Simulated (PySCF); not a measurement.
**C$_{6}$H$_{16}$S$_{2}$Zn$_{2}$: density, localisation and related maps**

The calculation's input:

```
{"job": {"kind": "uv", "xc": "CAM-B3LYP", "basis": "def2-SVPD", "ip": false, "nstates": 15}, "charge": 0, "multiplicity": 1}
Zn    -1.162184    -0.799903     0.988451
C     -1.278896    -1.419442     2.855619
C     -0.044483    -2.174789     3.342363
S     -1.036102     1.280602    -0.146332
C     -0.052493     2.427143     0.866552
Zn     0.438756    -0.012836    -1.514295
C      2.085756     0.526553    -2.449325
C      2.384049     2.018475    -2.342032
S     -0.844510    -1.980181    -1.091028
C     -2.401729    -1.457503    -1.901601
H     -2.169469    -2.068809     2.930508
H     -1.484626    -0.553305     3.507824
H      0.858906    -1.542394     3.335899
H     -0.159303    -2.548437     4.375659
H      0.177621    -3.050660     2.710592
H     -0.670685     2.785725     1.700500
H      0.240330     3.283827     0.245036
H      0.851807     1.952467     1.269004
H      1.987959     0.225430    -3.507317
H      2.927324    -0.069025    -2.053476
H      2.537437     2.334323    -1.296527
H      3.292876     2.313134    -2.897347
H      1.558281     2.633924    -2.736066
H     -2.616324    -0.388602    -1.752585
H     -3.232583    -2.048149    -1.491635
H     -2.329093    -1.661619    -2.978482
```

Launched as:

```sh
OMP_NUM_THREADS=2 python probes_run.py task.json out
```

Geometry: PBE0-D3(BJ)/def2-SVP.

Computed with CAM-B3LYP/def2-SVPD, SCF density, gas phase in PySCF 2.14.0.

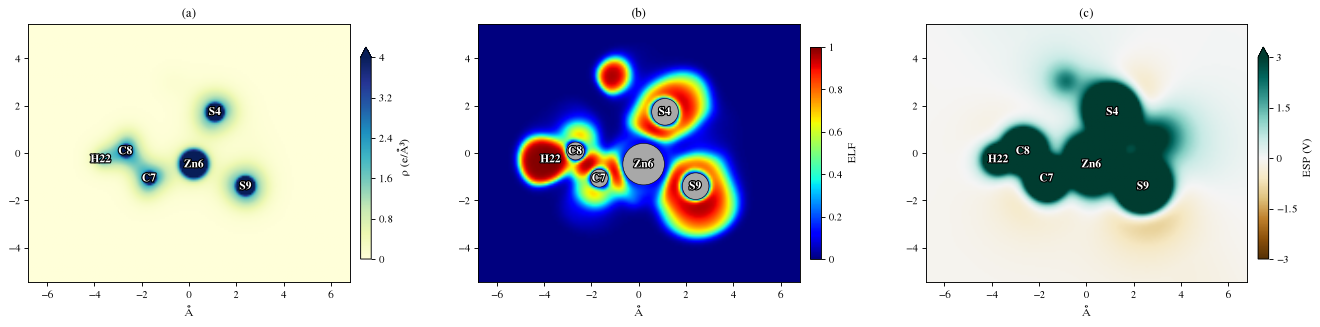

Figure 1. (a) total electron density; (b) electron localisation function; (c) molecular electrostatic potential on the plane of atoms Zn6, C7 and C8. Grey discs cover the atomic cores in the ELF map.

**Describe what can be read from this map.**

The section cuts through S, Zn, C and H sites. C–C (1.53 Å): the density is about 1.6 e/Å³ at the midpoint; the ELF peaks at about 0.95 between the atoms (a covalent bond). C–Zn (1.97 Å): ρ at the midpoint is about 0.73 e/Å³; the ELF peaks at about 0.90 in the valence shell of C, 0.7 Å from its nucleus, and is about 0.45 at the midpoint. Zn–S (2.39 Å): ρ is about 0.45 e/Å³ halfway, with its minimum of 0.4 e/Å³ about 1.0 Å from Zn; the ELF peaks at about 0.90 in the valence shell of S, 0.9 Å from its nucleus, and is about 0.55 at the midpoint. C–H (1.11 Å): ρ at the midpoint is about 1.9 e/Å³; the ELF climbs to about 1 towards the hydrogen, as it does in any bond to H (a covalent bond by its length). The ELF also peaks beside S9 and S4, away from the bonds: lone-pair regions. In this plane, outside the dense part of the molecule, the potential is most negative (−0.9 V) near S9.

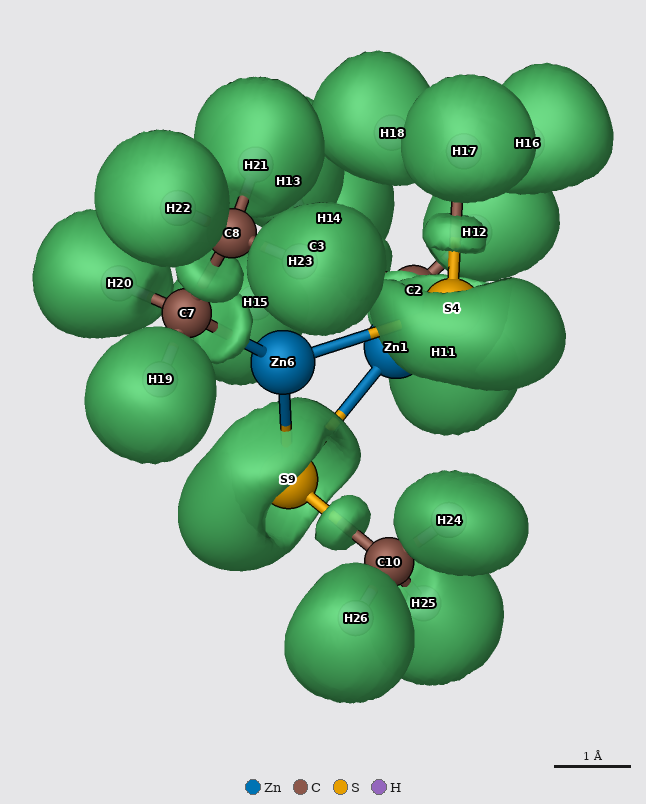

Figure 2. Isosurface of the electron localisation function at 0.8 (green), seen at an oblique angle. Core shells and regions of very low density are left out.

**Where are the electrons localised?**

At this value the surface marks out two regions between bonded C–C atoms (shared pairs), two regions between bonded C–S atoms (shared pairs), 16 regions around hydrogen nuclei, two lobes of the valence shell of C pointing towards Zn (polar bonds) and two regions wrapped around S (the valence shell of each). Profiles from the grid: C–S (1.82 Å): the ELF peaks at about 0.95 between the atoms: a covalent bond.

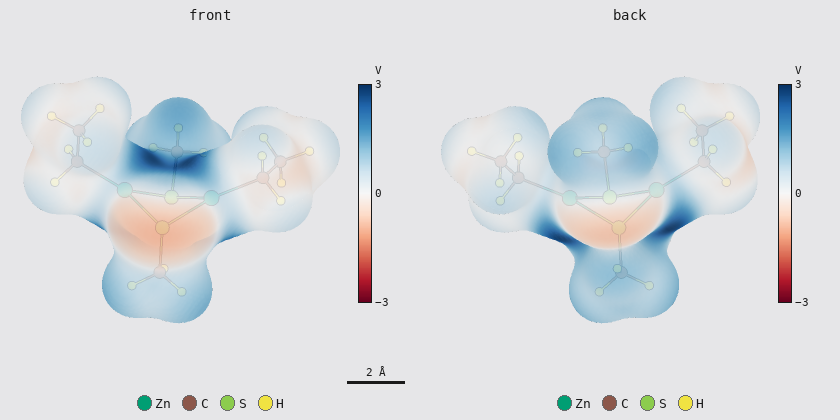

Figure 3. The molecular electrostatic potential painted on the density surface at 0.004 e/bohr³, seen from the front and from behind; the colour scale runs from red (negative) to blue (positive).

**Which sites attract a positive test charge, and which a negative one?**

A positive charge is drawn to the negative regions and a negative charge to the positive ones. The most negative region (about −0.9 V) lies over S9, the most positive (about +2.9 V) over Zn1 and Zn6.

Run time: the TDDFT CAM-B3LYP/def2-SVPD run behind this (26 atoms in its input) took 2.7 min (wall time) on 2 threads of AMD EPYC 9R45, with a peak memory of 3.6 GiB. The host was shared with other jobs, which can slow a run.
